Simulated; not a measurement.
# Si2PH9O: molecular dynamics (part 1 of 3)

System: Si2PH9O.
Method: RKS PBE-D4/def2-SVP.

It belongs to a series of runs on one base structure; here: dynamics from the highest image of the converged band. Figures and captions count atoms from 1; the log counts them from 0 in places.

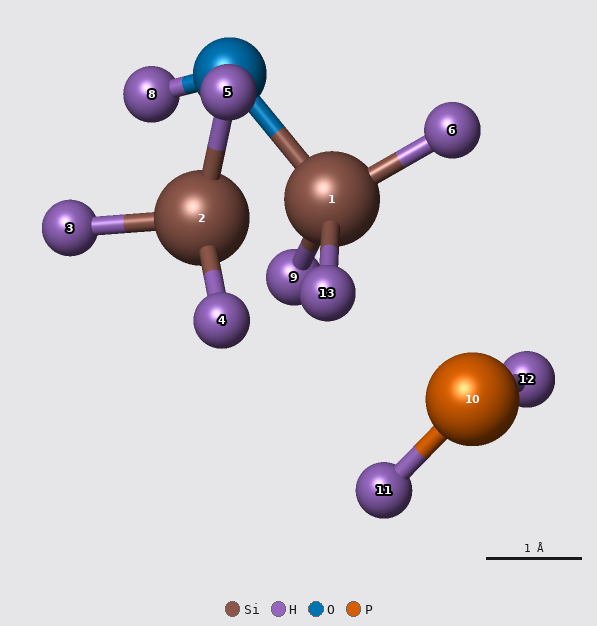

*The input geometry (ball-and-stick view, seen at a tilt; atoms are numbered from 1 in the order of the input).*

Input file
```yaml
crystal:
  periodic: [false, false, false]
  atoms:
    - { symbol: Si, position_ang: [0.274583, -0.261595, 0.043158] }
    - { symbol: Si, position_ang: [-0.087105, 0.168669, 2.640047] }
    - { symbol: H, position_ang: [-1.586612, 0.166768, 2.719324] }
    - { symbol: H, position_ang: [0.456864, -0.728871, 3.723452] }
    - { symbol: H, position_ang: [0.498398, 1.540309, 2.776017] }
    - { symbol: H, position_ang: [1.576156, 0.306799, -0.408946] }
    - { symbol: O, position_ang: [-0.680809, 1.166905, 0.064913] }
    - { symbol: H, position_ang: [-1.640035, 0.992128, 0.015133] }
    - { symbol: H, position_ang: [-0.618977, -1.232008, -0.671313] }
    - { symbol: P, position_ang: [1.810406, -2.40602, 0.620614] }
    - { symbol: H, position_ang: [0.687785, -3.306135, 0.74178] }
    - { symbol: H, position_ang: [1.822279, -2.528893, -0.817021] }
    - { symbol: H, position_ang: [0.693267, -0.982859, 1.446244] }
basis:
  gaussian: { orbitals: def2-SVP }
hamiltonian:
  xc: pbe
  dispersion: d4
md:
  timestep: 0.5
  n_steps: 200
  ensemble: nve
  temperature: 100.0
  initial_velocities: maxwell_boltzmann
  seed: 2322
```

Run on 4 threads of Arm Neoverse V2, 24 GiB of memory available, shared host.

Run as:
```bash
dft run input.yaml --threads 4 --pin off --max-ram 5120MiB --backend cpu --events-out ev --progress --plain --runs-dir out
```

Output
```
Engine: dft, aarch64-unknown-linux-gnu
Functional definition: PBE
  parameter kappa = 0.804
  parameter beta = 0.06672455060314922
  exchange = pbe_x(kappa = kappa, mu = beta*pi^2/3)
  correlation = pbe_c(beta = beta)
1264 factors; their error is unknown
mean field evaluation 1: about -27205.4244 eV, gradient 5.4e1 eV
mean field evaluation 2: about -27161.1831 eV, gradient 1.5e2 eV
mean field evaluation 4: about -27210.6679 eV, gradient 9.8e0 eV
mean field evaluation 8: about -27211.0329 eV, gradient 2.8e-1 eV
mean field evaluation 16: about -27210.9562 eV, gradient 3.1e-4 eV
mean field -27210.95619944 eV, -999.9841960809 hartree, gradient 4.0e-5 eV, S^2 0.000000; 0 other end points of the search recorded, 0 dependent functions left out
the calculation of the forces begins
reference -27210.95623784 eV, -999.9841974921 hartree; 30, 30 occupied and 83, 83 virtual orbitals, 1264 factors
md step     0: t =     0.00 fs  T =   100.0 K  F+E_penalty+E_count = -27211.27202991 eV  E_kin = 0.142186 eV  conserved = -27211.12984391 eV  (27 SCF iters)
these checks for a lower state are left out or cut short: starts, cluster_reference, orbital_swaps, neighbouring_geometries, increment
1264 factors; their error is unknown
mean field -27210.95514132 eV, -999.9841571956 hartree, gradient 1.7e-5 eV, S^2 0.000000; 0 other end points of the search recorded, 0 dependent functions left out
the calculation of the forces begins
reference -27210.95517972 eV, -999.9841586069 hartree; 30, 30 occupied and 83, 83 virtual orbitals, 1264 factors
md step     1: t =     0.50 fs  T =    99.3 K  F+E_penalty+E_count = -27211.27104901 eV  E_kin = 0.141216 eV  conserved = -27211.12983342 eV  (30 SCF iters)
[... from here on the SCF iterations and repeated set-up lines of each step are left out, up to the last step ...]
md step     2: t =     1.00 fs  T =    97.4 K  F+E_penalty+E_count = -27211.26828781 eV  E_kin = 0.138480 eV  conserved = -27211.12980812 eV  (29 SCF iters)
md step     3: t =     1.50 fs  T =    94.5 K  F+E_penalty+E_count = -27211.26413928 eV  E_kin = 0.134366 eV  conserved = -27211.12977285 eV  (29 SCF iters)
md step     4: t =     2.00 fs  T =    91.0 K  F+E_penalty+E_count = -27211.25915596 eV  E_kin = 0.129422 eV  conserved = -27211.12973348 eV  (30 SCF iters)
md step     5: t =     2.50 fs  T =    87.4 K  F+E_penalty+E_count = -27211.25395563 eV  E_kin = 0.124260 eV  conserved = -27211.12969598 eV  (30 SCF iters)
md step     6: t =     3.00 fs  T =    84.0 K  F+E_penalty+E_count = -27211.24912751 eV  E_kin = 0.119462 eV  conserved = -27211.12966533 eV  (30 SCF iters)
md step     7: t =     3.50 fs  T =    81.2 K  F+E_penalty+E_count = -27211.24515547 eV  E_kin = 0.115511 eV  conserved = -27211.12964436 eV  (24 SCF iters)
md step     8: t =     4.00 fs  T =    79.3 K  F+E_penalty+E_count = -27211.24237092 eV  E_kin = 0.112737 eV  conserved = -27211.12963410 eV  (24 SCF iters)
md step     9: t =     4.50 fs  T =    78.3 K  F+E_penalty+E_count = -27211.24093578 eV  E_kin = 0.111302 eV  conserved = -27211.12963391 eV  (24 SCF iters)
md step    10: t =     5.00 fs  T =    78.2 K  F+E_penalty+E_count = -27211.24085236 eV  E_kin = 0.111210 eV  conserved = -27211.12964218 eV  (30 SCF iters)
md step    11: t =     5.50 fs  T =    79.0 K  F+E_penalty+E_count = -27211.24199070 eV  E_kin = 0.112335 eV  conserved = -27211.12965619 eV  (30 SCF iters)
md step    12: t =     6.00 fs  T =    80.5 K  F+E_penalty+E_count = -27211.24412796 eV  E_kin = 0.114455 eV  conserved = -27211.12967324 eV  (30 SCF iters)
md step    13: t =     6.50 fs  T =    82.5 K  F+E_penalty+E_count = -27211.24699285 eV  E_kin = 0.117302 eV  conserved = -27211.12969036 eV  (29 SCF iters)
md step    14: t =     7.00 fs  T =    84.8 K  F+E_penalty+E_count = -27211.25031563 eV  E_kin = 0.120612 eV  conserved = -27211.12970399 eV  (29 SCF iters)
md step    15: t =     7.50 fs  T =    87.3 K  F+E_penalty+E_count = -27211.25388477 eV  E_kin = 0.124174 eV  conserved = -27211.12971057 eV  (29 SCF iters)
md step    16: t =     8.00 fs  T =    90.0 K  F+E_penalty+E_count = -27211.25760522 eV  E_kin = 0.127899 eV  conserved = -27211.12970643 eV  (29 SCF iters)
md step    17: t =     8.50 fs  T =    92.7 K  F+E_penalty+E_count = -27211.26155188 eV  E_kin = 0.131861 eV  conserved = -27211.12969040 eV  (29 SCF iters)
md step    18: t =     9.00 fs  T =    95.9 K  F+E_penalty+E_count = -27211.26599631 eV  E_kin = 0.136335 eV  conserved = -27211.12966167 eV  (28 SCF iters)
md step    19: t =     9.50 fs  T =    99.7 K  F+E_penalty+E_count = -27211.27140354 eV  E_kin = 0.141780 eV  conserved = -27211.12962386 eV  (29 SCF iters)
md step    20: t =    10.00 fs  T =   104.7 K  F+E_penalty+E_count = -27211.27838081 eV  E_kin = 0.148798 eV  conserved = -27211.12958263 eV  (29 SCF iters)
md step    21: t =    10.50 fs  T =   111.2 K  F+E_penalty+E_count = -27211.28759254 eV  E_kin = 0.158048 eV  conserved = -27211.12954425 eV  (29 SCF iters)
md step    22: t =    11.00 fs  T =   119.7 K  F+E_penalty+E_count = -27211.29966022 eV  E_kin = 0.170145 eV  conserved = -27211.12951489 eV  (29 SCF iters)
md step    23: t =    11.50 fs  T =   130.5 K  F+E_penalty+E_count = -27211.31507005 eV  E_kin = 0.185572 eV  conserved = -27211.12949850 eV  (29 SCF iters)
md step    24: t =    12.00 fs  T =   143.9 K  F+E_penalty+E_count = -27211.33411340 eV  E_kin = 0.204617 eV  conserved = -27211.12949632 eV  (29 SCF iters)
md step    25: t =    12.50 fs  T =   159.9 K  F+E_penalty+E_count = -27211.35686904 eV  E_kin = 0.227362 eV  conserved = -27211.12950751 eV  (28 SCF iters)
md step    26: t =    13.00 fs  T =   178.4 K  F+E_penalty+E_count = -27211.38322134 eV  E_kin = 0.253690 eV  conserved = -27211.12953126 eV  (29 SCF iters)
md step    27: t =    13.50 fs  T =   199.3 K  F+E_penalty+E_count = -27211.41288730 eV  E_kin = 0.283321 eV  conserved = -27211.12956619 eV  (29 SCF iters)
md step    28: t =    14.00 fs  T =   222.1 K  F+E_penalty+E_count = -27211.44543179 eV  E_kin = 0.315815 eV  conserved = -27211.12961696 eV  (29 SCF iters)
md step    29: t =    14.50 fs  T =   246.5 K  F+E_penalty+E_count = -27211.48022161 eV  E_kin = 0.350531 eV  conserved = -27211.12969016 eV  (29 SCF iters, 3 dispersion substeps)
md step    30: t =    15.00 fs  T =   271.8 K  F+E_penalty+E_count = -27211.51632863 eV  E_kin = 0.386527 eV  conserved = -27211.12980139 eV  (29 SCF iters, 3 dispersion substeps)
md step    31: t =    15.50 fs  T =   297.1 K  F+E_penalty+E_count = -27211.55235451 eV  E_kin = 0.422391 eV  conserved = -27211.12996310 eV  (29 SCF iters, 3 dispersion substeps)
md step    32: t =    16.00 fs  T =   320.8 K  F+E_penalty+E_count = -27211.58626163 eV  E_kin = 0.456078 eV  conserved = -27211.13018412 eV  (29 SCF iters, 3 dispersion substeps)
md step    33: t =    16.50 fs  T =   341.0 K  F+E_penalty+E_count = -27211.61528039 eV  E_kin = 0.484822 eV  conserved = -27211.13045872 eV  (29 SCF iters, 3 dispersion substeps)
md step    34: t =    17.00 fs  T =   355.4 K  F+E_penalty+E_count = -27211.63604734 eV  E_kin = 0.505296 eV  conserved = -27211.13075088 eV  (30 SCF iters, 3 dispersion substeps)
md step    35: t =    17.50 fs  T =   361.6 K  F+E_penalty+E_count = -27211.64517916 eV  E_kin = 0.514194 eV  conserved = -27211.13098555 eV  (30 SCF iters, 3 dispersion substeps)
md step    36: t =    18.00 fs  T =   358.2 K  F+E_penalty+E_count = -27211.64042284 eV  E_kin = 0.509373 eV  conserved = -27211.13104961 eV  (29 SCF iters, 3 dispersion substeps)
md step    37: t =    18.50 fs  T =   345.6 K  F+E_penalty+E_count = -27211.62229312 eV  E_kin = 0.491466 eV  conserved = -27211.13082745 eV  (29 SCF iters, 3 dispersion substeps)
md step    38: t =    19.00 fs  T =   327.3 K  F+E_penalty+E_count = -27211.59562661 eV  E_kin = 0.465346 eV  conserved = -27211.13028088 eV  (29 SCF iters, 3 dispersion substeps)
md step    39: t =    19.50 fs  T =   309.7 K  F+E_penalty+E_count = -27211.56991806 eV  E_kin = 0.440387 eV  conserved = -27211.12953142 eV  (28 SCF iters, 3 dispersion substeps)
md step    40: t =    20.00 fs  T =   301.3 K  F+E_penalty+E_count = -27211.55729068 eV  E_kin = 0.428420 eV  conserved = -27211.12887086 eV  (28 SCF iters, 3 dispersion substeps)
md step    41: t =    20.50 fs  T =   309.1 K  F+E_penalty+E_count = -27211.56809323 eV  E_kin = 0.439469 eV  conserved = -27211.12862428 eV  (28 SCF iters, 3 dispersion substeps)
md step    42: t =    21.00 fs  T =   335.6 K  F+E_penalty+E_count = -27211.60612870 eV  E_kin = 0.477189 eV  conserved = -27211.12893981 eV  (29 SCF iters, 3 dispersion substeps)
md step    43: t =    21.50 fs  T =   377.6 K  F+E_penalty+E_count = -27211.66652575 eV  E_kin = 0.536849 eV  conserved = -27211.12967660 eV  (29 SCF iters, 3 dispersion substeps)
md step    44: t =    22.00 fs  T =   427.1 K  F+E_penalty+E_count = -27211.73780837 eV  E_kin = 0.607304 eV  conserved = -27211.13050471 eV  (28 SCF iters, 3 dispersion substeps)
md step    45: t =    22.50 fs  T =   475.2 K  F+E_penalty+E_count = -27211.80677055 eV  E_kin = 0.675654 eV  conserved = -27211.13111671 eV  (30 SCF iters, 3 dispersion substeps)
md step    46: t =    23.00 fs  T =   514.7 K  F+E_penalty+E_count = -27211.86314074 eV  E_kin = 0.731768 eV  conserved = -27211.13137298 eV  (30 SCF iters, 3 dispersion substeps)
md step    47: t =    23.50 fs  T =   542.0 K  F+E_penalty+E_count = -27211.90189229 eV  E_kin = 0.770591 eV  conserved = -27211.13130097 eV  (30 SCF iters, 3 dispersion substeps)
md step    48: t =    24.00 fs  T =   557.0 K  F+E_penalty+E_count = -27211.92305304 eV  E_kin = 0.792036 eV  conserved = -27211.13101733 eV  (30 SCF iters, 3 dispersion substeps)
md step    49: t =    24.50 fs  T =   562.3 K  F+E_penalty+E_count = -27211.93009921 eV  E_kin = 0.799452 eV  conserved = -27211.13064683 eV  (30 SCF iters, 3 dispersion substeps)
md step    50: t =    25.00 fs  T =   561.1 K  F+E_penalty+E_count = -27211.92810713 eV  E_kin = 0.797825 eV  conserved = -27211.13028227 eV  (30 SCF iters, 3 dispersion substeps)
md step    51: t =    25.50 fs  T =   557.3 K  F+E_penalty+E_count = -27211.92231515 eV  E_kin = 0.792341 eV  conserved = -27211.12997446 eV  (30 SCF iters, 3 dispersion substeps)
md step    52: t =    26.00 fs  T =   553.9 K  F+E_penalty+E_count = -27211.91727658 eV  E_kin = 0.787534 eV  conserved = -27211.12974243 eV  (30 SCF iters, 3 dispersion substeps)
md step    53: t =    26.50 fs  T =   553.4 K  F+E_penalty+E_count = -27211.91650539 eV  E_kin = 0.786921 eV  conserved = -27211.12958430 eV  (30 SCF iters, 3 dispersion substeps)
md step    54: t =    27.00 fs  T =   557.7 K  F+E_penalty+E_count = -27211.92244763 eV  E_kin = 0.792960 eV  conserved = -27211.12948800 eV  (29 SCF iters, 3 dispersion substeps)
md step    55: t =    27.50 fs  T =   567.7 K  F+E_penalty+E_count = -27211.93662199 eV  E_kin = 0.807183 eV  conserved = -27211.12943887 eV  (30 SCF iters, 3 dispersion substeps)
md step    56: t =    28.00 fs  T =   584.0 K  F+E_penalty+E_count = -27211.95981851 eV  E_kin = 0.830395 eV  conserved = -27211.12942333 eV  (29 SCF iters, 3 dispersion substeps)
md step    57: t =    28.50 fs  T =   606.8 K  F+E_penalty+E_count = -27211.99228680 eV  E_kin = 0.862854 eV  conserved = -27211.12943240 eV  (29 SCF iters, 3 dispersion substeps)
md step    58: t =    29.00 fs  T =   636.1 K  F+E_penalty+E_count = -27212.03386909 eV  E_kin = 0.904408 eV  conserved = -27211.12946152 eV  (28 SCF iters, 3 dispersion substeps)
md step    59: t =    29.50 fs  T =   671.3 K  F+E_penalty+E_count = -27212.08406370 eV  E_kin = 0.954550 eV  conserved = -27211.12951348 eV  (29 SCF iters, 3 dispersion substeps)
md step    60: t =    30.00 fs  T =   712.0 K  F+E_penalty+E_count = -27212.14200165 eV  E_kin = 1.012407 eV  conserved = -27211.12959484 eV  (29 SCF iters, 3 dispersion substeps)
md step    61: t =    30.50 fs  T =   757.2 K  F+E_penalty+E_count = -27212.20635099 eV  E_kin = 1.076632 eV  conserved = -27211.12971898 eV  (28 SCF iters, 3 dispersion substeps)
md step    62: t =    31.00 fs  T =   805.5 K  F+E_penalty+E_count = -27212.27514697 eV  E_kin = 1.145246 eV  conserved = -27211.12990108 eV  (28 SCF iters, 3 dispersion substeps)
md step    63: t =    31.50 fs  T =   854.8 K  F+E_penalty+E_count = -27212.34559254 eV  E_kin = 1.215439 eV  conserved = -27211.13015400 eV  (29 SCF iters, 3 dispersion substeps)
md step    64: t =    32.00 fs  T =   902.6 K  F+E_penalty+E_count = -27212.41390205 eV  E_kin = 1.283420 eV  conserved = -27211.13048233 eV  (28 SCF iters, 3 dispersion substeps)
md step    65: t =    32.50 fs  T =   945.6 K  F+E_penalty+E_count = -27212.47531151 eV  E_kin = 1.344449 eV  conserved = -27211.13086217 eV  (29 SCF iters, 3 dispersion substeps)
md step    66: t =    33.00 fs  T =   979.9 K  F+E_penalty+E_count = -27212.52448640 eV  E_kin = 1.393255 eV  conserved = -27211.13123151 eV  (27 SCF iters, 3 dispersion substeps)
md step    67: t =    33.50 fs  T =  1002.2 K  F+E_penalty+E_count = -27212.55653022 eV  E_kin = 1.425053 eV  conserved = -27211.13147719 eV  (27 SCF iters, 3 dispersion substeps)
md step    68: t =    34.00 fs  T =  1010.8 K  F+E_penalty+E_count = -27212.56869526 eV  E_kin = 1.437237 eV  conserved = -27211.13145777 eV  (28 SCF iters, 3 dispersion substeps)
md step    69: t =    34.50 fs  T =  1006.7 K  F+E_penalty+E_count = -27212.56244539 eV  E_kin = 1.431384 eV  conserved = -27211.13106169 eV  (27 SCF iters, 3 dispersion substeps)
md step    70: t =    35.00 fs  T =   994.9 K  F+E_penalty+E_count = -27212.54491614 eV  E_kin = 1.414603 eV  conserved = -27211.13031334 eV  (27 SCF iters, 3 dispersion substeps)
md step    71: t =    35.50 fs  T =   983.8 K  F+E_penalty+E_count = -27212.52829908 eV  E_kin = 1.398856 eV  conserved = -27211.12944355 eV  (27 SCF iters, 3 dispersion substeps)
md step    72: t =    36.00 fs  T =   982.8 K  F+E_penalty+E_count = -27212.52621928 eV  E_kin = 1.397388 eV  conserved = -27211.12883162 eV  (27 SCF iters, 3 dispersion substeps)
md step    73: t =    36.50 fs  T =   998.2 K  F+E_penalty+E_count = -27212.54808485 eV  E_kin = 1.419295 eV  conserved = -27211.12879017 eV  (27 SCF iters, 3 dispersion substeps)
md step    74: t =    37.00 fs  T =  1030.5 K  F+E_penalty+E_count = -27212.59452243 eV  E_kin = 1.465176 eV  conserved = -27211.12934614 eV  (27 SCF iters, 3 dispersion substeps)
md step    75: t =    37.50 fs  T =  1073.8 K  F+E_penalty+E_count = -27212.65698992 eV  E_kin = 1.526771 eV  conserved = -27211.13021937 eV  (27 SCF iters, 3 dispersion substeps)
md step    76: t =    38.00 fs  T =  1118.8 K  F+E_penalty+E_count = -27212.72185366 eV  E_kin = 1.590828 eV  conserved = -27211.13102598 eV  (27 SCF iters, 3 dispersion substeps)
md step    77: t =    38.50 fs  T =  1156.7 K  F+E_penalty+E_count = -27212.77611457 eV  E_kin = 1.644614 eV  conserved = -27211.13150018 eV  (28 SCF iters, 3 dispersion substeps)
md step    78: t =    39.00 fs  T =  1181.5 K  F+E_penalty+E_count = -27212.81152205 eV  E_kin = 1.679937 eV  conserved = -27211.13158472 eV  (28 SCF iters, 3 dispersion substeps)
md step    79: t =    39.50 fs  T =  1191.6 K  F+E_penalty+E_count = -27212.82570414 eV  E_kin = 1.694334 eV  conserved = -27211.13136981 eV  (28 SCF iters, 3 dispersion substeps)
md step    80: t =    40.00 fs  T =  1188.6 K  F+E_penalty+E_count = -27212.82102529 eV  E_kin = 1.690030 eV  conserved = -27211.13099531 eV  (27 SCF iters, 3 dispersion substeps)
md step    81: t =    40.50 fs  T =  1175.9 K  F+E_penalty+E_count = -27212.80257396 eV  E_kin = 1.671993 eV  conserved = -27211.13058146 eV  (27 SCF iters, 3 dispersion substeps)
md step    82: t =    41.00 fs  T =  1157.7 K  F+E_penalty+E_count = -27212.77633037 eV  E_kin = 1.646127 eV  conserved = -27211.13020332 eV  (27 SCF iters, 3 dispersion substeps)
md step    83: t =    41.50 fs  T =  1138.0 K  F+E_penalty+E_count = -27212.74794307 eV  E_kin = 1.618045 eV  conserved = -27211.12989782 eV  (27 SCF iters, 3 dispersion substeps)
md step    84: t =    42.00 fs  T =  1120.0 K  F+E_penalty+E_count = -27212.72209775 eV  E_kin = 1.592425 eV  conserved = -27211.12967297 eV  (29 SCF iters, 3 dispersion substeps)
md step    85: t =    42.50 fs  T =  1106.1 K  F+E_penalty+E_count = -27212.70231398 eV  E_kin = 1.572790 eV  conserved = -27211.12952389 eV  (29 SCF iters, 3 dispersion substeps)
md step    86: t =    43.00 fs  T =  1098.2 K  F+E_penalty+E_count = -27212.69096548 eV  E_kin = 1.561526 eV  conserved = -27211.12943997 eV  (28 SCF iters, 3 dispersion substeps)
md step    87: t =    43.50 fs  T =  1097.1 K  F+E_penalty+E_count = -27212.68939364 eV  E_kin = 1.559979 eV  conserved = -27211.12941510 eV  (29 SCF iters, 3 dispersion substeps)
```

The PBE-D4/def2-SVP dynamics run behind this (13 atoms in its input) took 3.6 min of wall time on 4 threads of Arm Neoverse V2. The machine was shared with other jobs. The program was a development build.
